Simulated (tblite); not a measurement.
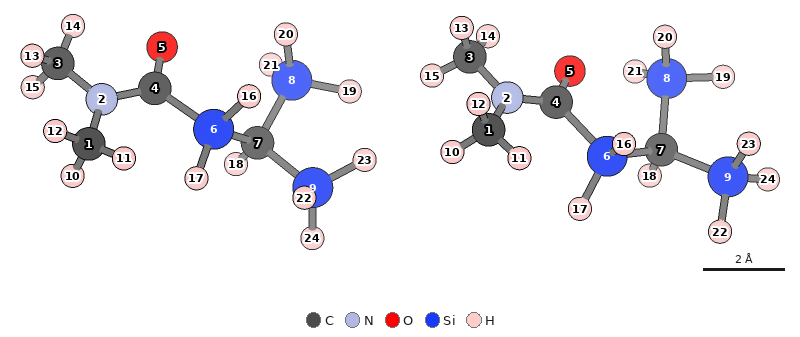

Two geometries of C$_{4}$H$_{15}$NOSi$_{3}$, drawn at one scale. One is the start of a relaxation, the other its converged end. The picture is a ball-and-stick view, seen at a tilt.

Computed with GFN2-xTB geometry optimisation, gas phase in tblite. 

Which one is relaxed?

Answer. The right one is the relaxed one. The atom that moves furthest after the best rigid fit is H24 (2.02 Å). Largest moves by element: H 2.02 Å, O 0.71 Å, Si 0.69 Å, C 0.39 Å, N 0.16 Å. Some distances before and after: O5–Si8 3.467 → 2.499 Å, C4–Si6 1.825 → 1.919 Å, N2–C4 1.428 → 1.342 Å, C7–Si8 1.875 → 1.931 Å. Bond angles that change, for instance: C7–Si6–H16 103.5° → 115.4°, H20–Si8–H21 109.0° → 118.9°, C4–Si6–C7 112.6° → 103.3°. Among other motions, groups turn about C7–Si9 by about 55°, C4–Si6 by about 40°, Si6–C7 by about 35°. Over 196 geometry steps the energy falls by 22.6 kcal/mol. Cost: 2.5 s on 1 thread of Arm Neoverse V1, on a shared host.
